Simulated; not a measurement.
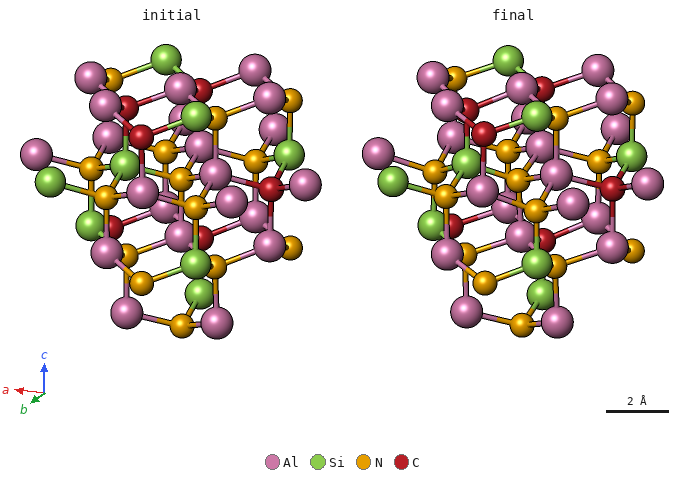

The structure of a crystal of Al36Si12N36C12 (a generated structure, set up in P1) before (left) and after (right) a relaxation, at one scale.

A ball-and-stick model of the atoms within 5.0 Å of the atom that moves most (axes of the cell of the calculation), seen from a free direction.

The calculation used an electronic-structure code, DFT, PBEsol, PAW, plane waves. Set-up: plane-wave cutoff 420 eV; k-point mesh 1 × 1 × 1; mesh shifted by (0.25, 0.25, 0.25); no spin polarisation; cell relaxed at fixed alpha, beta, gamma; force threshold 0.03 eV/Å; at most 80 steps.

What changed between the two?

Answer. Over 5 geometry steps the energy falls by 71.5 meV per atom. The largest force component goes from 3.3 to 0.01 eV/Å. The pressure goes from 1.16 to 0.02 GPa. The largest move relative to the cell is that of an N atom, 0.17 Å roughly along [1 1 0]. By element the largest moves are N 0.17 Å, C 0.13 Å, Al 0.10 Å, Si 0.07 Å. The drawn cell changes as follows: a 9.313 → 9.333 Å (+0.2 %), b 10.754 → 10.764 Å (+0.1 %), c 9.999 → 10.005 Å (+0.1 %); the volume changes by +0.4 %. Among the contacts that change: C–Si 1.932 → 1.783 Å, C–Si 1.936 → 1.803 Å, N–Si 1.918 → 1.786 Å, N–Si 1.904 → 1.773 Å. Bond angles that change, for instance: Si–N–Si 107.9° → 116.0°, Al–N–Si 106.6° → 114.7°, N–Si–N 112.1° → 105.9°. The space group stays P1 (No. 1). The run took 79 s on 7 threads of Arm Neoverse-V2, peak memory 2 GiB.
